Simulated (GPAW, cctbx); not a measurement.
# Spherical atoms fitted to a bonded crystal: Sr₃SnO

Sr₃SnO (space group Pm3̄m, No. 221), a = 5.181 Å. X-ray intensities were simulated from a density by PBE in GPAW (a 550 eV cutoff and 5 × 5 × 5 k-points), with known thermal motion and noise (60,000 counts for the strongest reflection, and 1 % on top), and then refined in cctbx with spherical atoms, as is usual. The goodness of fit tells how far the misfit exceeds the noise, for three ranges of the data; d is the spacing of the reflecting planes.

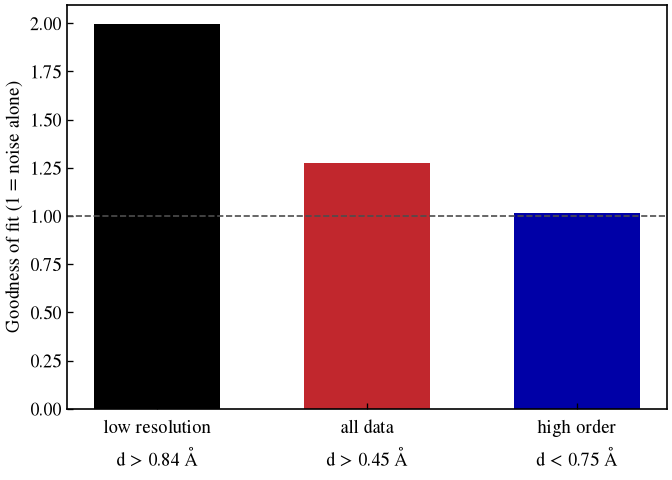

With the low-resolution data alone the goodness of fit is 2.0, with the high-order data 1.0. The shared and shifted outer electrons show at low angles; at high angles the cores do nearly all of the scattering, and they stay spherical. In all three fits the displacement parameters stay within 5 % or three standard uncertainties of the true ones.

| data | unique reflections | goodness of fit | R1 (%) |
| --- | --- | --- | --- |
| low resolution | 44 | 2.00 | 0.29 |
| all data | 205 | 1.28 | 0.33 |
| high order | 151 | 1.02 | 0.36 |

Wall times of the underlying runs (Sr3SnO), on shared hosts:

| program | run | level | atoms | k-mesh | cutoff | hardware | runs | wall time |
| --- | --- | --- | --- | --- | --- | --- | --- | --- |
| GPAW | SCF and density | PBE | 5 | 5×5×5 | 550 eV | 4 MPI ranks of Arm Neoverse N1 | 1 | 20 s |
| cctbx | simulated reflections | – | – | – | – | 1 thread of Arm Neoverse N1 | 1 | 0.49 s |
| cctbx | refinement | – | – | – | – | 1 thread of Arm Neoverse N1 | 3 | 0.61 to 0.67 s each |

Each time is that of one step. Some steps read the files of earlier runs, which need not all be listed here.
